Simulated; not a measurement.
CH$_{5}$BClGa (SMILES C[BH2-][Ga+][Cl])

```yaml
atoms:
  - { symbol: C, position_ang: [-0.7311, -0.2670, 1.5122] }
  - { symbol: B, position_ang: [-0.8125, -0.5118, -0.0516] }
  - { symbol: Cl, position_ang: [2.0652, 0.5429, -2.9987] }
  - { symbol: Ga, position_ang: [0.8502, 0.1686, -1.2225] }
  - { symbol: H, position_ang: [-0.6648, -1.6409, -0.4912] }
  - { symbol: H, position_ang: [-1.5710, 0.1654, -0.7269] }
  - { symbol: H, position_ang: [0.0958, -0.7889, 2.0086] }
  - { symbol: H, position_ang: [-0.6962, 0.7899, 1.8026] }
  - { symbol: H, position_ang: [-1.6589, -0.6762, 1.9429] }
```

Geometry: PBE0-D3(BJ)/pcseg-1.

Theory: isolated molecule in a Gaussian basis; Kohn-Sham density functional theory, functional PBE0.

What will maps of the electron density and electron localisation function show?

Answer. C–B (1.58 Å): ρ at the midpoint is about 1.3 e/Å³; the ELF peaks at about 1 between the atoms (a shared electron pair).
Ga–B (2.14 Å): ρ is about 0.48 e/Å³ halfway; the ELF peaks at about 0.65 in the valence shell of B, 1.0 Å from its nucleus, and is about 0.60 at the midpoint.
Ga–Cl (2.18 Å): ρ is about 0.68 e/Å³ halfway; the ELF peaks at about 0.80 in the valence shell of Cl, 0.8 Å from its nucleus, and is about 0.60 at the midpoint.
C–H (1.10 Å): ρ is about 1.9 e/Å³ halfway; the ELF climbs to about 1 towards the hydrogen, as it does in any bond to H: an ordinary covalent bond to hydrogen.

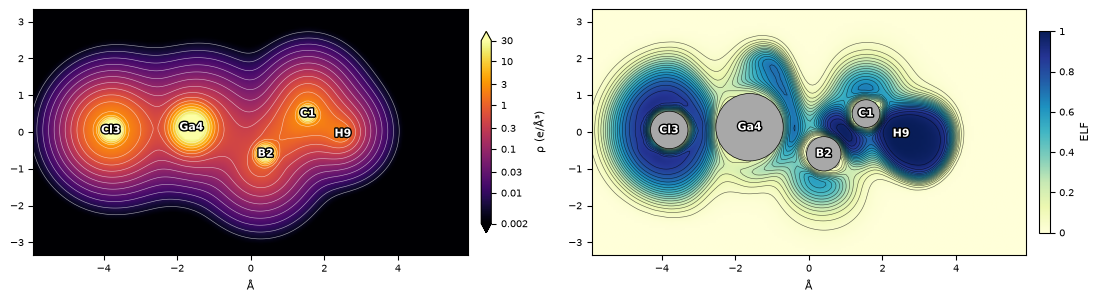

Computed electron density and electron localisation function on the plane of atoms C1, B2 and Ga4, in this order. Grey discs cover the atomic cores in the ELF map. 

Timing: the run behind this (9 atoms in its input) took 9 s of wall time on 2 threads of Arm Neoverse V1. Command: `dft run input.yaml --threads 2 --pin off --max-ram 4350MiB --events-out events.jsonl --progress --plain --runs-dir runs`. The host was shared with other jobs. The program was a development build.
